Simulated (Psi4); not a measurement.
# H2SO4 (sulfuric acid): r2SCAN/cc-pVDZ

What is the energy change on altering one bond length of H2SO4 (sulfuric acid) at r2SCAN/cc-pVDZ? 

Program for the calculation: Psi4 1.11.

6 further runs of the same task are left out: 3 that didn't finish, 3 set aside as unsound or not needed. Runs told in other sessions of the task aren't counted.

### Step 1. The molecule

The species is H2SO4 (7 atoms), meant as a singlet with charge 0. SMILES: `O=S(=O)(O)O`. Geometry: relaxed at PBE0-D4/def2-TZVP. This is one conformer, not always the lowest.

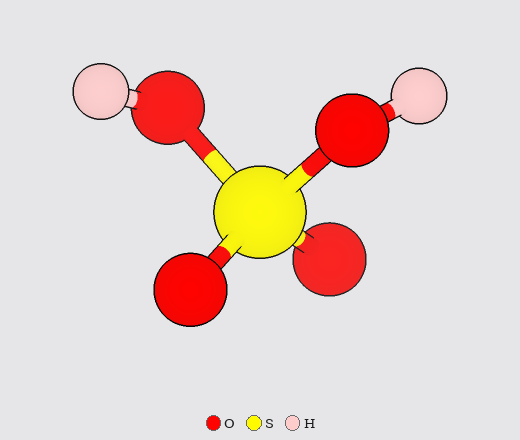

The structure, seen from a chosen angle (oxygen red, sulfur yellow, hydrogen pink).

### Step 2. The energy at r2SCAN/cc-pVDZ

The input, calc.py:

```python
import psi4

psi4.set_memory('2200 MB')
psi4.set_num_threads(1)
psi4.set_output_file('h2o4s.out', False)

mol = psi4.geometry("""
0 1
O     -0.977140    -0.371350    -1.312510
S     -0.435020    -0.127290    -0.027420
O     -1.167740    -0.256280     1.177330
O      0.179190     1.327270    -0.092530
O      0.851910    -1.025550     0.157520
H      0.309320     1.652230     0.809120
H      1.239490    -1.199010    -0.711500
symmetry c1
no_reorient
no_com
""")

options = {'basis': 'cc-pVDZ', 'puream': True, 'e_convergence': 1e-09, 'd_convergence': 1e-08, 'scf_type': 'pk', 'dft_radial_points': 99, 'dft_spherical_points': 590}
psi4.set_options(options)

E, wfn = psi4.energy('r2scan', molecule=mol, return_wfn=True)
psi4.oeprop(wfn, 'DIPOLE', 'LOWDIN_CHARGES', 'MULLIKEN_CHARGES', title='R2SCAN')
print(f'total energy {E:.8f} hartree = {E * 27.211386:.5f} eV')
for k, v in sorted(psi4.core.scalar_variables().items()):
    print(f'{k:45s} {v:18.10f}')
```

On the command line:

```sh
$ python calc.py
```

h2o4s.out:

```text
[...]
  Running in c1 symmetry.
[...]
  Nuclear repulsion =  290.956747901637414
[...]
  Multiplicity = 1
[...]
  Nalpha       = 25
  Nbeta        = 25
[...]
    Number of basis functions: 84
[...]
   @RKS iter   1:  -699.66762312383116    7.80077e-01   1.25139e-02 DIIS/ADIIS
[...]
   @RKS iter  11:  -700.06068158209416   -4.67253e-11   9.63947e-09 DIIS
[...]
    Orbital Energies [Eh]
    ---------------------
    Doubly Occupied:
       1A    -88.834876     2A    -19.039442     3A    -19.039421
       4A    -18.978924     5A    -18.978921     6A     -8.105155
       7A     -6.050784     8A     -6.050074     9A     -6.048864
      10A     -1.175908    11A     -1.052039    12A     -1.028950
      13A     -1.015660    14A     -0.663790    15A     -0.598418
      16A     -0.495113    17A     -0.479684    18A     -0.449729
      19A     -0.406549    20A     -0.380593    21A     -0.351282
      22A     -0.342596    23A     -0.303337    24A     -0.301850
      25A     -0.289363
[...]
  @RKS Final Energy:  -700.06068158209416
   => Energetics <=
    Nuclear Repulsion Energy =            290.9567479016374136
    One-Electron Energy =               -1542.0423787004056067
    Two-Electron Energy =                 611.9291446152431035
    DFT Exchange-Correlation Energy =     -60.9041953985689730
    Empirical Dispersion Energy =           0.0000000000000000
    VV10 Nonlocal Energy =                  0.0000000000000000
    Total Energy =                       -700.0606815820941620
[...]
 Multipole Moments:
 ------------------------------------------------------------------------------------
     Multipole            Electronic (a.u.)      Nuclear  (a.u.)        Total (a.u.)
 ------------------------------------------------------------------------------------
 L = 1.  Multiply by 2.5417464519 to convert [e a0] to [Debye]
 Dipole X            :         28.2444769          -27.0641851            1.1802918
 Dipole Y            :          8.2646774           -7.9192753            0.3454022
 Dipole Z            :          1.7800771           -1.7057046            0.0743725
 Magnitude           :                                                    1.2320400
[...]
  Mulliken Charges: (a.u.)
   Center  Symbol    Alpha    Beta     Spin     Total
       1     O     4.20639  4.20639  0.00000 -0.41278
       2     S     7.48606  7.48606  0.00000  1.02787
       3     O     4.20640  4.20640  0.00000 -0.41279
       4     O     4.15011  4.15011  0.00000 -0.30021
       5     O     4.15011  4.15011  0.00000 -0.30022
       6     H     0.40047  0.40047  0.00000  0.19907
       7     H     0.40047  0.40047  0.00000  0.19906
   Total alpha = 25.00000, Total beta = 25.00000, Total charge =  0.00000
  Lowdin Charges: (a.u.)
[...]
```

On the terminal:

```text
total energy -700.06068158 hartree = -19049.62143 eV
CURRENT ENERGY                                   -700.0606815821
CURRENT REFERENCE ENERGY                         -700.0606815821
DD SOLVATION ENERGY                                 0.0000000000
DFT FUNCTIONAL TOTAL ENERGY                      -700.0606815821
DFT TOTAL ENERGY                                 -700.0606815821
DFT VV10 ENERGY                                     0.0000000000
DFT XC ENERGY                                     -60.9041953986
GRID ELECTRONS ALPHA                               25.0000002143
GRID ELECTRONS BETA                                25.0000002143
GRID ELECTRONS TOTAL                               50.0000004287
NUCLEAR REPULSION ENERGY                          290.9567479016
ONE-ELECTRON ENERGY                             -1542.0423787004
PCM POLARIZATION ENERGY                             0.0000000000
PE ENERGY                                           0.0000000000
SCF ITERATION ENERGY                             -700.0606815821
SCF ITERATIONS                                     11.0000000000
SCF TOTAL ENERGY                                 -700.0606815821
TWO-ELECTRON ENERGY                               611.9291446152
XC GRID RADIAL POINTS                              99.0000000000
XC GRID SPHERICAL POINTS                          590.0000000000
XC GRID TOTAL POINTS                           385655.0000000000
```

Wall time 55 s (1 thread of Intel Xeon Platinum 8259CL at 2.50GHz (Skylake/Cascade Lake), shared host); peak memory 1.5 GiB.

### Step 3. The distorted shape: energy and forces at r2SCAN/cc-pVDZ

The input, job.in:

```
memory 2200 mb

molecule molecule1 {
  0 1
  O     -1.468517    -1.535019    -1.260421
  S     -0.926397    -1.290959     0.024669
  O     -1.659117    -1.419949     1.229419
  O      0.179190     1.327270    -0.092530
  O      0.360533    -2.189219     0.209609
  H      0.309320     1.652230     0.809120
  H      0.748113    -2.362679    -0.659411
  units angstrom
  symmetry c1
  no_reorient
  no_com
}

set reference rks
set puream true
set e_convergence 1e-09
set d_convergence 1e-08
set scf_type pk
set dft_radial_points 99
set dft_spherical_points 590

e, wfn = gradient('r2scan/cc-pVDZ', return_wfn=True)
oeprop(wfn, 'DIPOLE', 'MAYER_INDICES', 'QUADRUPOLE')
```

On the command line:

```sh
$ psi4 -n 1 job.in job.out
```

job.out, cut to the lines that bear on the results:

```text
[...]
  Running in c1 symmetry.
[...]
  Nuclear repulsion =  255.643004243285276
[...]
  Multiplicity = 1
[...]
  Nalpha       = 25
  Nbeta        = 25
[...]
    Number of basis functions: 84
[...]
   @RKS iter   1:  -699.27247487893555    6.10761e-01   1.41541e-02 ADIIS/DIIS
[...]
   @RKS iter  17:  -699.92964608675163   -5.68434e-13   8.10200e-10 DIIS
[...]
  @RKS Final Energy:  -699.92964608675163
   => Energetics <=
    Nuclear Repulsion Energy =            255.6430042432852758
    One-Electron Energy =               -1471.5675382546114633
    Two-Electron Energy =                 576.6686198935075254
    DFT Exchange-Correlation Energy =     -60.6737319689329908
    Empirical Dispersion Energy =           0.0000000000000000
    VV10 Nonlocal Energy =                  0.0000000000000000
    Total Energy =                       -699.9296460867516316
[...]
  -Total Gradient:
     Atom            X                  Y                   Z
    ------   -----------------  -----------------  -----------------
       1        0.030566185405     0.006550692682     0.076913258650
       2       -0.045362660598    -0.065556462288    -0.007797628367
       3        0.037807650738     0.000326247046    -0.065491757164
       4        0.013728065339     0.036846842553     0.015618202624
       5       -0.033959510127     0.018988342710    -0.015159583889
       6        0.001699909887     0.003300900558    -0.013524527256
       7       -0.005009298051    -0.000594511118     0.009498422171
[...]
 Multipole Moments:
 ------------------------------------------------------------------------------------
     Multipole            Electronic (a.u.)      Nuclear  (a.u.)        Total (a.u.)
 ------------------------------------------------------------------------------------
 L = 1.  Multiply by 2.5417464519 to convert [e a0] to [Debye]
 Dipole X            :         65.8097689          -65.1354713            0.6742976
 Dipole Y            :         97.2066757          -98.0789194           -0.8722437
 Dipole Z            :         -2.2861834            2.3300871            0.0439038
 Magnitude           :                                                    1.1033648
 L = 2.  Multiply by 1.3450342976 to convert [e a0^2] to [Debye ang]
 Quadrupole XX       :       -222.8863488          196.2556181          -26.6307306
 Quadrupole XY       :       -181.9441634          179.7940163           -2.1501471
[...]
```

It took 86 s on 1 thread of Intel Xeon Platinum 8259CL at 2.50GHz (Skylake/Cascade Lake), shared host; peak memory 1.3 GiB.

### Step 4. Outcome

At r2SCAN/cc-pVDZ:

| quantity | value |
| --- | --- |
| first shape: total energy | -700.06068 Eh |
| first shape: dipole moment | 3.13 D |
| first shape: HOMO energy | -7.87 eV |
| first shape: LUMO energy | 0.42 eV |
| first shape: HOMO–LUMO gap | 8.30 eV |
| distorted shape: total energy | -699.92965 Eh |
| distorted shape: dipole moment | 2.80 D |
| distorted shape: HOMO energy | -6.05 eV |
| distorted shape: LUMO energy | -5.49 eV |
| distorted shape: HOMO–LUMO gap | 0.56 eV |
| distorted shape: largest force on an atom | 4.269 eV/Å |
| energy change with the S2–O4 bond stretched from 1.580 to 2.845 Å | 3.566 eV |

In words: One bond (distorted shape) is far stretched, which a spin-restricted single reference describes badly; a broken-symmetry solution may lie lower. With the S2–O4 bond stretched from 1.580 to 2.845 Å the energy rises by 3.57 eV (344 kJ/mol). The first shape isn't relaxed at this level, so the change isn't measured from a minimum. A restricted reference can't describe the breaking bond well at this length. With no_com the log's rotational constants are taken about the origin, not the centre of mass, so they aren't the molecule's.
